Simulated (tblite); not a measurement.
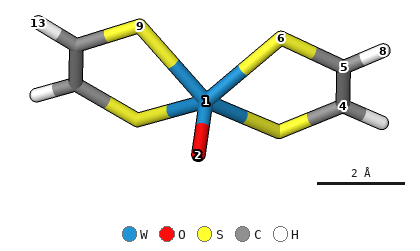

The structure as given in the input (stick view, seen at a tilt; atoms are numbered from 1 in the order of the input). Sticks mark near contacts.

**Polarizability calculation of C$_{4}$H$_{4}$OS$_{4}$W (charge −1)**

System: C$_{4}$H$_{4}$OS$_{4}$W, charge −1, multiplicity 2.
Method: GFN1-xTB, R-SCC (tblite 0.8.0).

The geometry comes from this level: GFN2-xTB.

The program's output
```
E = -32.72333103 Eh
polarizability tensor (bohr^3)
    223.0647     39.0210     -0.4675
     39.1118    223.5605     -0.4077
     -0.1895     -0.1386    107.3443
principal values [107.343 184.245 262.381]  isotropic 184.657
```

This output came from the following input.

The input (xtb_job.py)
```python
"""GFN1-xTB finite-field polarizability"""
import json
import numpy as np
from tblite.interface import Calculator
from tblite.library import ffi
from tblite.interface import symbols_to_numbers

symbols = list(map(str, np.loadtxt("molecule.xyz", skiprows=2, usecols=0, dtype=str, ndmin=1)))
numbers = np.array(symbols_to_numbers(symbols))
positions = np.loadtxt("molecule.xyz", skiprows=2, usecols=(1, 2, 3), ndmin=2) / 0.52917721

def dipole(field):
    xtb = Calculator("GFN1-xTB", numbers, positions, charge=-1, uhf=1)
    xtb.set("verbosity", 0)
    xtb.set("accuracy", 0.1)
    xtb.add("electric-field", ffi.new("double[3]", list(field)))
    return xtb.singlepoint()

F = 0.03  # field step, atomic units
sp = dipole([0.0, 0.0, 0.0])
alpha = np.array([(dipole(F * v).get('dipole') - dipole(-F * v).get('dipole')) / (2 * F) for v in np.eye(3)])
print(f"E = {sp.get('energy'):.8f} Eh")
print("polarizability tensor (bohr^3)")
for row in alpha:
    print("".join(f"{v:12.4f}" for v in row))
w = np.linalg.eigvalsh((alpha + alpha.T) / 2)
print("principal values", np.round(w, 3), " isotropic %.3f" % w.mean())
out = {k: np.asarray(sp.get(k)).tolist() for k in ("energy", "gradient", "charges", "dipole", "orbital-energies", "orbital-occupations")}
out.update(symbols=symbols, positions=(positions * 0.529177210903).tolist(), alpha=alpha.tolist())
json.dump(out, open("results.json", "w"))
```

File molecule.xyz
```
14
start geometry
W      0.000090     0.000440     0.564070
O     -0.004810    -0.009140     2.253130
S      2.310040     0.026460    -0.137710
C      2.668060     1.736160    -0.250470
C      1.724000     2.677200    -0.246390
S      0.015240     2.313210    -0.130240
H      3.718310     1.965640    -0.352890
H      1.949910     3.728210    -0.345870
S     -2.308160    -0.024200    -0.139910
C     -2.667830    -1.735380    -0.226290
C     -1.722900    -2.675670    -0.225630
S     -0.014330    -2.309760    -0.135370
H     -3.718690    -1.965520    -0.314450
H     -1.948940    -3.727640    -0.311990
```

Launched with:
```bash
python xtb_job.py
```

Results in brief

| quantity | value |
| --- | --- |
| outcome | converged |
| total energy | −32.723331 hartree |
| basis functions | 73 |
| largest force | 2.037 eV/Å |
| hardware | 1 thread of Intel Xeon (Sapphire Rapids), 64 GiB of memory available, shared host |
| peak memory | 0.068 GiB |

Remarks

Settings chosen away from the usual ones: displacement. These settings are looser than, or depart from, a standard set-up, so the numbers are not reference values for this system. The record of the run, not the program, notes: no spin polarisation.

The tblite run behind this (14 atoms in its input) took 0.32 s of wall time on one thread of Intel Xeon Platinum 8488C (Sapphire Rapids). The machine was shared, so the time is rough.
